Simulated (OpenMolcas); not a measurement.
**Run report: CH₅AlO, property calculation (part 2 of 2)**

CH₅AlO, SMILES O[CH2][AlH2]; MN15-L/ANO-L-MB, RKS, PCM solvent carbontetrachloride (OpenMolcas 26.06). The geometry: force field.

Geometry of the input (Å):
```
O  -1.1412  0.7659  -0.7901
C  -0.2746  0.6974  0.2475
Al 0.8894  -0.8776  -0.0463
H  -1.8068  0.1264  -0.6494
H  -0.7955  0.6018  1.2067
H  0.3615  1.6271  0.2715
H  0.3226  -2.3438  -0.1052
H  2.5366  -0.6542  -0.1906
```

Log, continued:
```
 *****************************************************************************************************************************
 *                                             SCF/KS-DFT Program, Final results                                             *
 *                                                       Final Results                                                       *
 *****************************************************************************************************************************

::    Total KS-DFT energy                            -358.3948001368
      One-electron energy                            -603.0320350150
      Two-electron energy                             206.1963078308
      Nuclear repulsion energy                         38.4409270474
      Kinetic energy (interpolated)                   357.3772947978
      Virial theorem                                    1.0028471460
      Total spin, S(S+1)                                0.0000000000
      Total spin, S                                     0.0000000000
      Max non-diagonal density matrix element           0.0000070988
      Max non-diagonal Fock matrix element              0.0000022787

      All orbitals with orbital energies smaller than  E(LUMO)+0.5 are printed

++    Molecular orbitals:
      -------------------

      Title: RKS-DFT orbitals

      Molecular orbitals for symmetry species 1: a

      Basis set list:
        1 O1     1s                  9 C2     2py                17 AL3    3py
        2 O1     2s                 10 C2     2pz                18 AL3    2pz
        3 O1     2px                11 AL3    1s                 19 AL3    3pz
        4 O1     2py                12 AL3    2s                 20 H4     1s
        5 O1     2pz                13 AL3    3s                 21 H5     1s
        6 C2     1s                 14 AL3    2px                22 H6     1s
        7 C2     2s                 15 AL3    3px                23 H7     1s
        8 C2     2px                16 AL3    2py                24 H8     1s

  Index Energy  Occupation Coefficients ...

    1  -55.8717    2.0000         11 AL3    1s     ( 1.000),

    2  -18.9787    2.0000          1 O1     1s     ( 1.000),

    3  -10.2297    2.0000          6 C2     1s     ( 1.001),

    4   -4.2258    2.0000         12 AL3    2s     ( 1.000),

    5   -2.7227    2.0000         18 AL3    2pz    ( 0.970),

    6   -2.7162    2.0000         14 AL3    2px    (-0.593),    16 AL3    2py    ( 0.768),

    7   -2.7160    2.0000         14 AL3    2px    ( 0.787),    16 AL3    2py    ( 0.616),

    8   -1.0941    2.0000          2 O1     2s     ( 0.760),

    9   -0.6840    2.0000          7 C2     2s     ( 0.640),

   10   -0.5163    2.0000          3 O1     2px    (-0.450),     4 O1     2py    (-0.258),    10 C2     2pz    ( 0.428),    20 H4     1s     ( 0.291),
                                  21 H5     1s     ( 0.261),

   11   -0.4351    2.0000          5 O1     2pz    (-0.386),     8 C2     2px    ( 0.482),     9 C2     2py    ( 0.344),    22 H6     1s     ( 0.375),

   12   -0.4310    2.0000          4 O1     2py    ( 0.357),     8 C2     2px    (-0.283),     9 C2     2py    ( 0.385),    10 C2     2pz    ( 0.204),
                                  13 AL3    3s     (-0.314),

   13   -0.3416    2.0000          4 O1     2py    ( 0.398),    13 AL3    3s     ( 0.499),    23 H7     1s     ( 0.340),    24 H8     1s     ( 0.286),

   14   -0.3041    2.0000          2 O1     2s     (-0.379),     5 O1     2pz    ( 0.672),

   15   -0.2623    2.0000         15 AL3    3px    ( 0.363),    17 AL3    3py    ( 0.308),    23 H7     1s     (-0.443),    24 H8     1s     ( 0.468),

   16   -0.2036    2.0000          3 O1     2px    ( 0.443),     4 O1     2py    (-0.588),     5 O1     2pz    (-0.309),     9 C2     2py    ( 0.397),

   17   -0.0845    0.0000         19 AL3    3pz    ( 0.989),

   18    0.0753    0.0000          7 C2     2s     (-0.854),     8 C2     2px    (-0.481),     9 C2     2py    ( 0.495),    13 AL3    3s     ( 0.892),
                                  15 AL3    3px    (-0.584),    17 AL3    3py    ( 0.638),

   19    0.1714    0.0000         13 AL3    3s     (-0.793),    15 AL3    3px    (-0.794),    24 H8     1s     ( 1.080),

   20    0.2181    0.0000         17 AL3    3py    ( 1.061),    23 H7     1s     ( 1.127),

   21    0.2953    0.0000          2 O1     2s     (-0.737),    10 C2     2pz    (-0.704),    15 AL3    3px    ( 0.710),    20 H4     1s     ( 0.745),
                                  21 H5     1s     ( 0.492),    22 H6     1s     (-0.501),    23 H7     1s     ( 0.467),    24 H8     1s     (-0.474),

   22    0.3494    0.0000          8 C2     2px    (-0.860),     9 C2     2py    (-0.829),    22 H6     1s     ( 1.165),

   23    0.3758    0.0000          7 C2     2s     (-1.107),     8 C2     2px    ( 0.624),    21 H5     1s     ( 1.114),

--

++    Molecular charges:
      ------------------

      Mulliken charges per centre and basis function type
      ---------------------------------------------------

                O1      C2      AL3     H4      H5      H6      H7      H8
      1s       2.0008  2.0016  2.0000  0.6423  0.8613  0.8340  1.0496  1.0908
      2s       1.7997  1.3210  2.0013  0.0000  0.0000  0.0000  0.0000  0.0000
      2px      1.4054  1.0816  2.0001  0.0000  0.0000  0.0000  0.0000  0.0000
      2pz      1.6296  0.9358  2.0000  0.0000  0.0000  0.0000  0.0000  0.0000
      2py      1.7091  1.3135  2.0000  0.0000  0.0000  0.0000  0.0000  0.0000
      3s       0.0000  0.0000  1.0336  0.0000  0.0000  0.0000  0.0000  0.0000
      3px      0.0000  0.0000  0.6707  0.0000  0.0000  0.0000  0.0000  0.0000
      3pz      0.0000  0.0000  0.0439  0.0000  0.0000  0.0000  0.0000  0.0000
      3py      0.0000  0.0000  0.5743  0.0000  0.0000  0.0000  0.0000  0.0000
      Total    8.5446  6.6535 12.3238  0.6423  0.8613  0.8340  1.0496  1.0908

      N-E     -0.5446 -0.6535  0.6762  0.3577  0.1387  0.1660 -0.0496 -0.0908

      Total electronic charge=   32.000000

      Total            charge=   -0.000000
--

++    Static properties:
      ------------------

      LoProp Charges per center

                   O1       C2       AL3      H4       H5       H6       H7       H8
      Nuclear      8.0000   6.0000  13.0000   1.0000   1.0000   1.0000   1.0000   1.0000
      Electronic  -8.3809  -6.4318 -12.5336  -0.7307  -0.9125  -0.8842  -1.0467  -1.0796

      Total       -0.3809  -0.4318   0.4664   0.2693   0.0875   0.1158  -0.0467  -0.0796
--

++    Natural Bond Order analysis
      ---------------------------
      Based on LoProp computed density
      -------------------------------------------------------------------------------------
      Atom A       Atom B       Bond Order
      -------------------------------------------------------------------------------------
      NBO located      0.998 non-bonded electrons on atom O1
      NBO located      1.003 non-bonded electrons on atom C2
      NBO located      0.989 non-bonded electrons on atom AL3
      NBO located      1.000 non-bonded electrons on atom AL3
      NBO located      1.000 non-bonded electrons on atom AL3
      NBO located      0.997 non-bonded electrons on atom AL3
      NBO located      0.998 non-bonded electrons on atom AL3
      The remaining   10.824 electrons are to be considered as diffuse
--

++    Molecular properties:
      ---------------------

      Charge (e):
                      =   -0.0000
      Dipole Moment (debye):
      Origin of the operator (angstrom)=    0.0512   -0.0618   -0.1729
                   X= -6.7034E-01               Y= -1.5177E+00               Z=  8.6976E-01           Total=  1.8733E+00
      Quadrupole Moment (debye*angstrom):
      Origin of the operator (angstrom)=    0.0512   -0.0618   -0.1729
                  XX= -3.5983E+01              XY=  2.1556E+00              XZ=  1.2245E-01              YY= -3.8216E+01
                  YZ=  3.2797E-01              ZZ= -3.0482E+01
      In traceless form (debye*angstrom)
                  XX= -1.6345E+00              XY=  3.2333E+00              XZ=  1.8368E-01              YY= -4.9830E+00
                  YZ=  4.9195E-01              ZZ=  6.6174E+00
--

--- Stop Module: scf /rc=_RC_ALL_IS_WELL_ ---
--- Module scf spent 3 seconds ---

--- Start Module: localisation ---

                                           &LOCALISATION

                       available to each process: 1.9 GB of memory, 1 thread

 Header from vector file:

* RKS-DFT orbitals / -999_CUSTOM_FUNCTIONAL

 Cholesky localisation
 Convergence threshold:   1.0000E-08 (decomposition)
 Frozen orbitals      :      0
 Orbitals to localise :     16

 CPU  time for localisation procedure:      0.00 seconds

++    Molecular orbitals:
      -------------------

      Title: Final localised MO's

      Molecular orbitals for symmetry species 1: a

      Basis set list:
        1 O1     1s                  9 C2     2py                17 AL3    3py
        2 O1     2s                 10 C2     2pz                18 AL3    2pz
        3 O1     2px                11 AL3    1s                 19 AL3    3pz
        4 O1     2py                12 AL3    2s                 20 H4     1s
        5 O1     2pz                13 AL3    3s                 21 H5     1s
        6 C2     1s                 14 AL3    2px                22 H6     1s
        7 C2     2s                 15 AL3    3px                23 H7     1s
        8 C2     2px                16 AL3    2py                24 H8     1s

  Index Energy  Occupation Coefficients ...

    1    0.0000    2.0000         12 AL3    2s     ( 1.004),

    2    0.0000    2.0000          6 C2     1s     ( 1.002),

    3    0.0000    2.0000         16 AL3    2py    ( 1.001),

    4    0.0000    2.0000         14 AL3    2px    ( 1.001),

    5    0.0000    2.0000          1 O1     1s     ( 1.001),

    6    0.0000    2.0000         18 AL3    2pz    ( 1.000),

    7    0.0000    2.0000         11 AL3    1s     ( 1.000),

    8    0.0000    2.0000          2 O1     2s     ( 0.943),

    9    0.0000    2.0000          4 O1     2py    ( 0.895),

   10    0.0000    2.0000          5 O1     2pz    ( 0.849),

   11    0.0000    2.0000          3 O1     2px    ( 0.727),    20 H4     1s     (-0.379),

   12    0.0000    2.0000          9 C2     2py    ( 0.722),    22 H6     1s     ( 0.369),

   13    0.0000    2.0000          7 C2     2s     ( 0.673),

   14    0.0000    2.0000         13 AL3    3s     ( 0.310),    15 AL3    3px    ( 0.382),    24 H8     1s     ( 0.590),

   15    0.0000    2.0000         13 AL3    3s     ( 0.453),    17 AL3    3py    (-0.282),    23 H7     1s     ( 0.541),

   16    0.0000    2.0000          8 C2     2px    ( 0.506),    10 C2     2pz    (-0.407),    21 H5     1s     (-0.460),

   17   -0.0845    0.0000         19 AL3    3pz    ( 0.989),

   18    0.0753    0.0000          7 C2     2s     (-0.854),     8 C2     2px    (-0.481),     9 C2     2py    ( 0.495),    13 AL3    3s     ( 0.892),
                                  15 AL3    3px    (-0.584),    17 AL3    3py    ( 0.638),

   19    0.1714    0.0000         13 AL3    3s     (-0.793),    15 AL3    3px    (-0.794),    24 H8     1s     ( 1.080),

   20    0.2181    0.0000         17 AL3    3py    ( 1.061),    23 H7     1s     ( 1.127),

   21    0.2953    0.0000          2 O1     2s     (-0.737),    10 C2     2pz    (-0.704),    15 AL3    3px    ( 0.710),    20 H4     1s     ( 0.745),
                                  21 H5     1s     ( 0.492),    22 H6     1s     (-0.501),    23 H7     1s     ( 0.467),    24 H8     1s     (-0.474),

   22    0.3494    0.0000          8 C2     2px    (-0.860),     9 C2     2py    (-0.829),    22 H6     1s     ( 1.165),

   23    0.3758    0.0000          7 C2     2s     (-1.107),     8 C2     2px    ( 0.624),    21 H5     1s     ( 1.114),

   24    0.4356    0.0000          3 O1     2px    ( 0.784),    10 C2     2pz    ( 0.891),    20 H4     1s     ( 0.971),    21 H5     1s     (-0.772),

--

--- Stop Module: localisation /rc=_RC_ALL_IS_WELL_ ---

.##################.
.# Happy landing! #.
.##################.

    Timing: Wall=5.46 User=4.90 System=0.51
```

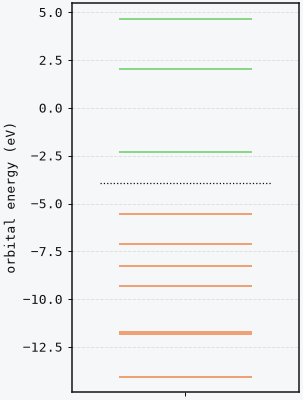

Fig. 1: Orbital energies near the frontier; the dotted line parts filled from empty levels, and levels within 0.02 eV of each other stand side by side. Highest filled −5.54 eV, lowest empty −2.30 eV, 3.24 eV apart.

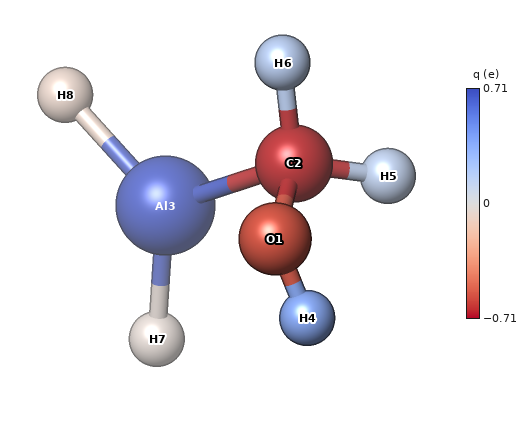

Fig. 2: Mulliken charges, as the colour of each atom (ball-and-stick view, seen at an oblique angle; atoms are numbered from 1 in the order of the input). By element: O −0.54, C −0.65, Al +0.68 and H −0.09 to +0.36 e.

Results in brief:

```json
{"quantity": "outcome", "value": "converged"}
{"quantity": "total energy", "value": "−358.394800 hartree"}
{"quantity": "basis functions", "value": "24"}
{"quantity": "HOMO", "value": "−5.54 eV"}
{"quantity": "LUMO", "value": "−2.30 eV"}
{"quantity": "dipole moment", "value": "1.87 debye"}
{"quantity": "wall time", "value": "5.7 s"}
{"quantity": "peak memory", "value": "0.081 GiB"}
```

Notes:

Settings noted for this run: iter set to 75 (from default).

Hardware: one thread of Arm Neoverse V2. The host was shared with other jobs.
